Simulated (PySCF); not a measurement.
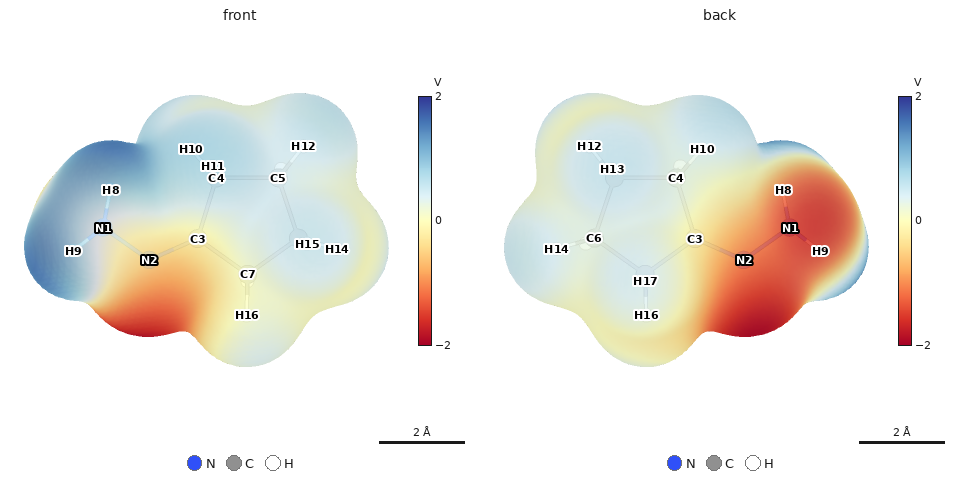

Figure 1: C$_{5}$H$_{10}$N$_{2}$ (SMILES NN=C1CCCC1). The electrostatic potential painted on the density surface at 0.002 e/bohr³, seen from the front and from behind; red is negative and blue positive.

Geometry: GFN2-xTB.

Method: PBE0/pcSseg-1, SCF density, gas phase, non-relativistic (PySCF 2.14.0).

Input file:

```
{"job": {"kind": "nmr", "xc": "PBE0", "basis": "pcSseg-1"}, "charge": 0, "multiplicity": 1}
N      2.819690    -0.181792    -0.538468
N      1.789372     0.707947    -0.504280
C      0.603221     0.343769    -0.265848
C      0.087698    -1.024871     0.127641
C     -1.432185    -0.856866     0.168101
C     -1.635915     0.622532     0.498024
C     -0.538618     1.318895    -0.305451
H      2.704024    -1.044029    -0.010465
H      3.694809     0.288134    -0.352334
H      0.403716    -1.796095    -0.577604
H      0.478117    -1.291210     1.116227
H     -1.906571    -1.516444     0.894234
H     -1.852801    -1.073127    -0.815496
H     -2.633660     0.973802     0.239210
H     -1.477924     0.790187     1.565201
H     -0.253573     2.290680     0.093088
H     -0.856400     1.460517    -1.341689
```

Command:

```sh
OMP_NUM_THREADS=1 python probes_run.py task.json out
```

> Where is the surface potential most negative and most positive?

The most negative region (about −1.9 V) lies over N2, the most positive (about +1.5 V) over H8 and H9. N2 is a likely acceptor of a hydrogen bond.

> How polar is the molecule by this calculation?

Its dipole moment is 2.03 D.

Cost: the PBE0/pcSseg-1 NMR shielding run behind this (17 atoms in its input) needed 25 s on one thread of Arm Neoverse V2, with a peak memory of 0.71 GiB. The host was shared, so the time is rough.
